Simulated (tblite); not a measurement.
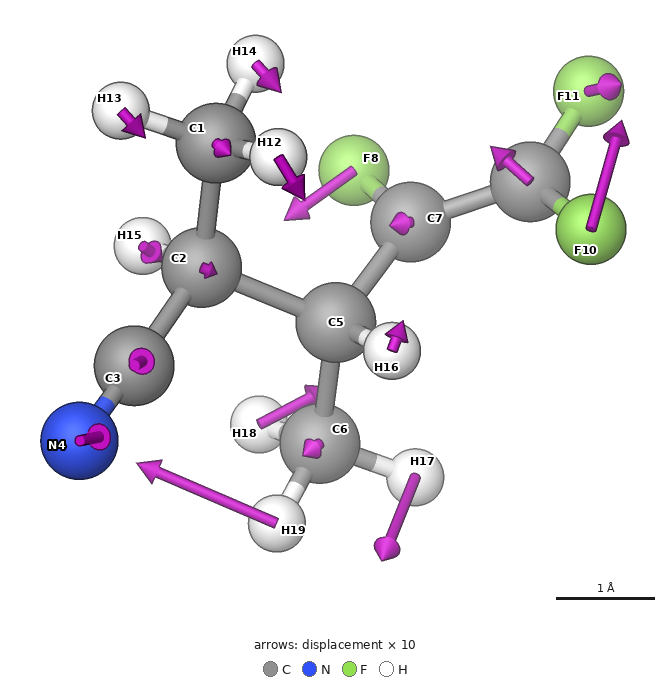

This is a relaxation of C7H8F3N. The starting structure is drawn; purple arrows show the displacements, magnified 10 times. The two geometries are superimposed by the best rigid fit.

Style: ball-and-stick. Shown at a tilt.

These are results of GFN2-xTB geometry optimisation, gas phase in tblite 0.8.0, not measurements. 

> Describe the change and its energy.

An H atom moves most after the best rigid fit: 0.16 Å. Largest moves by element: H 0.16 Å, F 0.13 Å, N 0.07 Å, C 0.06 Å. Some distances before and after: C–C 1.480 → 1.446 Å, C–F 1.352 → 1.329 Å, C–H 1.107 → 1.088 Å, C–C 1.519 → 1.500 Å. Bond angles that change, for instance: F–C–F 120.1° → 110.8°, C–C–F 119.4° → 126.3°, C–C–F 118.4° → 115.6°. Over 53 geometry steps the energy falls by 0.221 eV.

Run time: the GFN2-xTB geometry optimisation behind this (19 atoms in its input) needed 0.39 s (wall time) on one thread of Arm Neoverse V1, with a peak memory of 0.18 GiB. The host was shared, so the time is rough.
